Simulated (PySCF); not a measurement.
**C5H11AsO (SMILES C[AsH][C@H](C)C(C)=O): density, localisation and related maps**

```xyz
18

C     2.1251    0.3868    1.3116
As    1.6205    0.9741   -0.5010
C    -0.0295   -0.1571   -0.6431
C    -0.6037   -0.0771   -2.0582
C    -0.9861    0.4735    0.3219
C    -1.8975   -0.4524    1.0807
O    -0.9948    1.6729    0.4802
H     3.1696    0.6284    1.5061
H     1.5145    0.9186    2.0411
H     1.9833   -0.6860    1.4421
H     2.4805   -0.0682   -1.1908
H     0.1592   -1.2045   -0.3819
H     0.1395   -0.4153   -2.7814
H    -1.4955   -0.6968   -2.1583
H    -0.8659    0.9547   -2.2914
H    -1.2991   -1.0393    1.7773
H    -2.6394    0.1149    1.6370
H    -2.3894   -1.1408    0.3964
```

Geometry: GFN2-xTB.

Computed with B3LYP/def2-SVPD, SCF density, gas phase in PySCF.

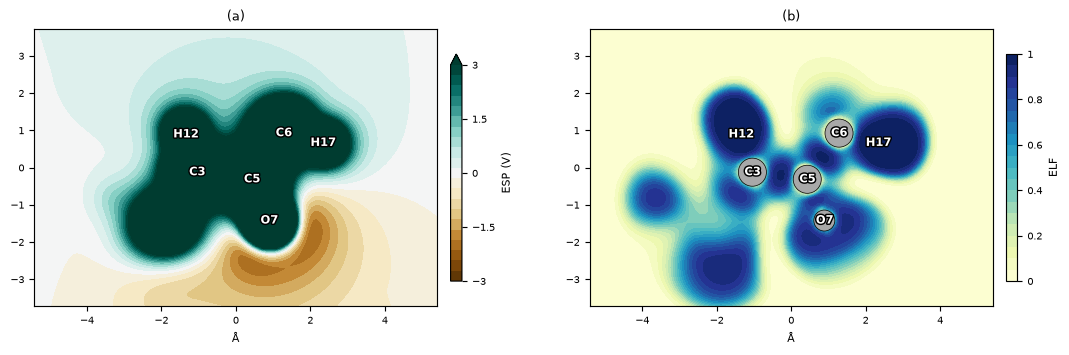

Figure 1. (a) molecular electrostatic potential; (b) electron localisation function on the plane of atoms C5, C6 and H17. Grey discs cover the atomic cores in the ELF map.

> Read the bonding off the picture.

- The plane passes through C, O and H nuclei.
- C–O (1.21 Å): the ELF peaks at about 0.85 between the atoms (a short, multiple covalent bond).
- C–C (1.50 Å): the ELF peaks at about 0.95 between the atoms: localised, covalent bonding.
- C–H (1.09 Å): the ELF climbs to about 1 towards the hydrogen, as it does in any bond to H: a covalent bond by its length.
- The ELF also peaks beside O7, away from the bonds: lone-pair regions.
- In this plane, outside the dense part of the molecule, the potential is most negative (−2.1 V) near O7.

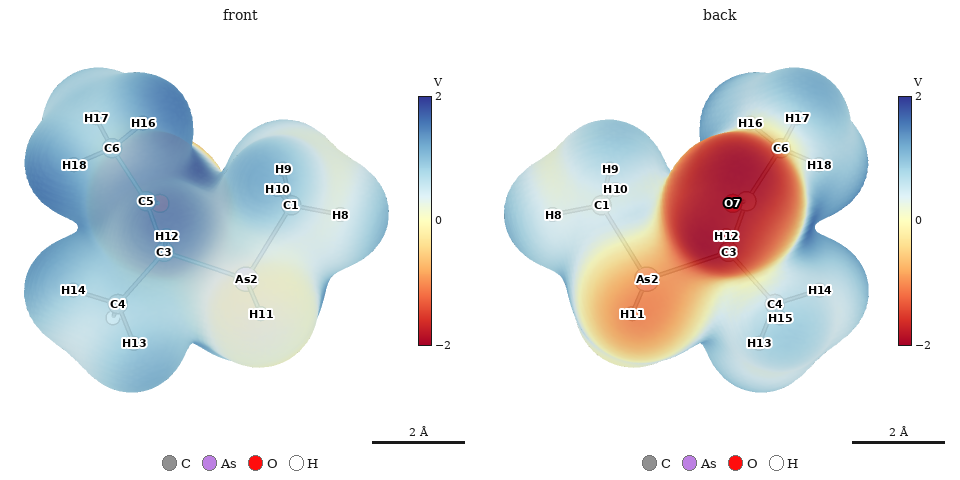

Figure 2. The electrostatic potential painted on the density surface at 0.004 e/bohr³, seen from the front and from behind; the colour scale runs from red (negative) to blue (positive).

> Where is the surface potential most negative and most positive?

The most negative region (about −1.9 V) lies over O7, the most positive (about +1.6 V) over C5, H16 and H18. O7 is a likely acceptor of a hydrogen bond.

Run time: the TDDFT B3LYP/def2-SVPD run behind this (18 atoms in its input) took 2.1 min of wall time on one thread of Arm Neoverse N1, with a peak memory of 1 GiB. The host was shared, so the time is rough.
